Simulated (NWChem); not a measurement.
## C2H3O2: energy and gradient calculation

The run: energy and gradient calculation of C2H3O2, multiplicity 2. Method and program: HF/def2-SVP, UHF (NWChem 7.3.0).

The geometry comes from this level: PBE0-D4/def2-TZVP.

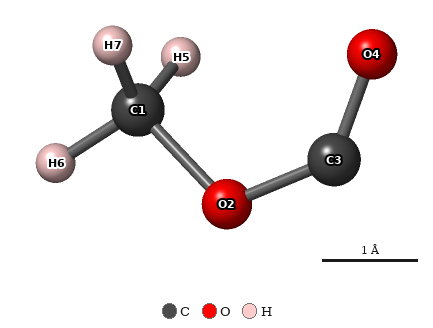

**Figure 1.** The structure as given in the input (ball-and-stick view, seen at a tilt; atoms are numbered from 1 in the order of the input). Bond lengths as drawn: C–H 1.09 Å and C–O 1.18 to 1.45 Å.

Input
```python
from ase import Atoms
from ase.calculators.nwchem import NWChem

mol = Atoms(['C', 'O', 'C', 'O', 'H', 'H', 'H'], positions=[
    [-0.137400, 0.706100, -0.167700],
    [-0.791500, -0.444000, 0.420600],
    [-0.072000, -1.531900, 0.481200],
    [1.037700, -1.750200, 0.135800],
    [0.148900, 0.480100, -1.194600],
    [-0.870400, 1.507400, -0.136900],
    [0.745900, 0.964400, 0.416000],
])

calc = NWChem(
    label='c2h3o2',
    theory='scf',
    memory='2200 mb',
    basis='def2-SVP',
    basispar='spherical bse',
    scf={'nopen': '1', 'uhf': None, 'thresh': '1e-08', 'maxiter': '80', 'print': 'low'},
)
mol.calc = calc

forces = mol.get_forces()
print(f"energy = {mol.get_potential_energy():.6f} eV")
print("forces (eV/A):")
for s, f in zip(mol.symbols, forces):
    print(f"{s:2s} {f[0]:10.5f} {f[1]:10.5f} {f[2]:10.5f}")
```

File c2h3o2.nwi
```
title "c2h3o2"

permanent_dir c2h3o2

scratch_dir c2h3o2

start c2h3o2

geometry units angstrom nocenter noautosym noautoz
  C  -1.3739999999999999e-01 7.0609999999999995e-01 -1.6769999999999999e-01
  O  -7.9149999999999998e-01 -4.4400000000000001e-01 4.2059999999999997e-01
  C  -7.1999999999999995e-02 -1.5319000000000000e+00 4.8120000000000002e-01
  O  1.0377000000000001e+00 -1.7502000000000000e+00 1.3580000000000000e-01
  H  1.4890000000000000e-01 4.8010000000000003e-01 -1.1946000000000001e+00
  H  -8.7039999999999995e-01 1.5074000000000001e+00 -1.3689999999999999e-01
  H  7.4590000000000001e-01 9.6440000000000003e-01 4.1599999999999998e-01
end

memory 2200 mb

basis spherical bse noprint
   * library def2-SVP
end

scf
  nopen 1
  uhf
  thresh 1e-08
  maxiter 80
  print low
end

task scf gradient
```

Run as:
```bash
export ASE_NWCHEM_COMMAND="nwchem PREFIX.nwi > PREFIX.nwo"
python run.py
```

What the program printed
```
energy = -6176.439551 eV
forces (eV/A):
C    -0.35306   -0.33969    0.23479
O     1.02494   -0.09122   -0.35265
C     1.28756    0.02335   -0.48368
O    -1.89094    0.46007    0.56194
H    -0.04571    0.03024    0.11292
H     0.08721   -0.06109   -0.01424
H    -0.10999   -0.02160   -0.05903
```

Summary

```json
{"quantity": "outcome", "value": "converged"}
{"quantity": "total energy", "value": "−226.979969 hartree"}
{"quantity": "basis functions", "value": "71"}
{"quantity": "largest force", "value": "2.026 eV/Å"}
{"quantity": "⟨S²⟩", "value": "0.762"}
{"quantity": "hardware", "value": "1 thread of Intel Xeon (Sapphire Rapids), 16 GiB of memory available, shared host"}
{"quantity": "wall time", "value": "11 s"}
{"quantity": "peak memory", "value": "0.1 GiB"}
```
